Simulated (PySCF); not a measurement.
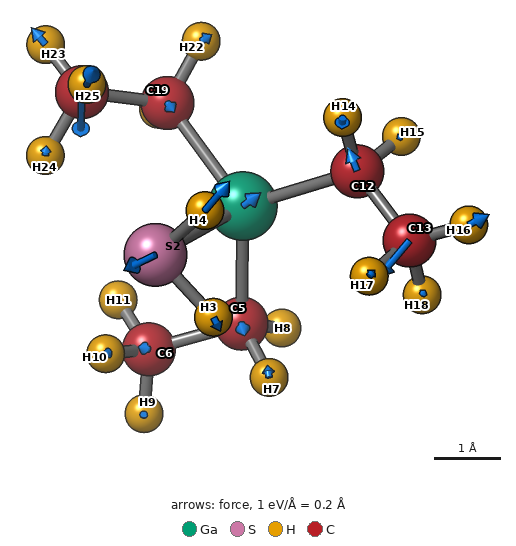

Starting geometry of C6H17GaS with the computed forces as blue arrows. A ball-and-stick model, seen at a tilt.

The start comes from GFN2-xTB. Its atoms were then displaced at random by about 0.03 Å.

Computed with PBE0-D3(BJ)/def2-SVP geometry optimisation, gas phase in PySCF 2.14.0, density-fitted response routines. 

Question: What follows when this structure is relaxed?

Answer: It isn't relaxed: the largest force vector, on a C atom, is 6.19 eV/Å. The final displacements have little in common with the starting forces (cosine between the two patterns 0.01). After 24 geometry steps the energy has fallen by 27.7 kcal/mol. The largest move after the best rigid fit is that of an H atom, 1.04 Å. By element the largest moves are H 1.04 Å, C 0.55 Å, S 0.24 Å, Ga 0.20 Å. Some distances before and after: C–Ga 2.172 → 2.000 Å, C–H 0.998 → 1.104 Å, H–S 1.249 → 1.351 Å, C–Ga 2.059 → 1.997 Å. Bond angles that change, for instance: H–C–H 116.7° → 106.5°, Ga–S–H 85.2° → 94.9°, Ga–C–H 114.1° → 106.3°. Among other motions, groups turn about C–Ga by about 40°, Ga–S by about 30°.

The PBE0-D3(BJ)/def2-SVP geometry optimisation behind this (25 atoms in its input) needed 4.8 min of wall time on 2 threads of Intel Xeon 6975P-C, with a peak memory of 1.4 GiB. The host was shared with other jobs.
